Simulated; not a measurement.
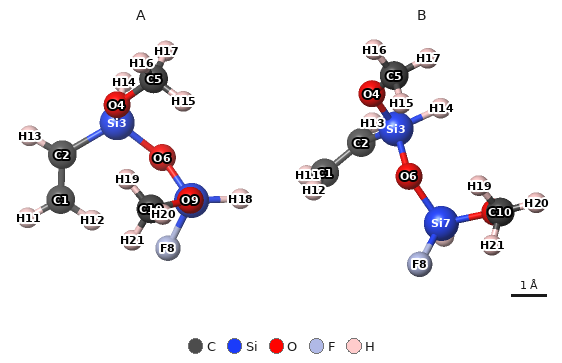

Two geometries of C4H11FO3Si2 (coarse preliminary run), drawn at one scale. One is the start of a relaxation, the other its converged end. Style: ball-and-stick. Shown from a free direction.

Theory: RKS PBE-D4/def2-SVP. (force threshold 0.03 eV/Å; at most 200 steps)

Which one is relaxed?

Answer. Structure A is the relaxed one. The start comes from a force field. H20 moves most after the best rigid fit: 2.82 Å. Largest moves by element: H 2.82 Å, F 2.16 Å, C 1.99 Å, O 1.78 Å, Si 1.24 Å. Some distances before and after: Si3–O4 1.587 → 1.678 Å, C1–H12 1.034 → 1.104 Å, Si7–F8 1.596 → 1.641 Å, C10–H21 1.071 → 1.112 Å. Bond angles that change, for instance: Si7–O9–C10 117.4° → 126.0°, C2–Si3–O4 113.4° → 106.3°, C2–C1–H11 115.2° → 121.8°. Among other motions, groups turn about Si3–O6 by about 150°, O6–Si7 by about 115°, C2–Si3 by about 40°. After 55 accepted moves (60 points after the start) the energy has fallen by 18.9 kcal/mol. Largest force component: 4.1 eV/Å at the start, 0.011 eV/Å at the end. The line search rejected the trial steps at points 2, 26, 27, 40, 56 of the run, counted from 0. The forces were under the threshold at step 28 (counted from 0), but the run went on from there. The run took about 150 s of wall time on a shared GPU.

Hardware used: one NVIDIA H100 GPU, with 4 threads (processor not recorded). The GPU was shared with other jobs. The program was a development build.
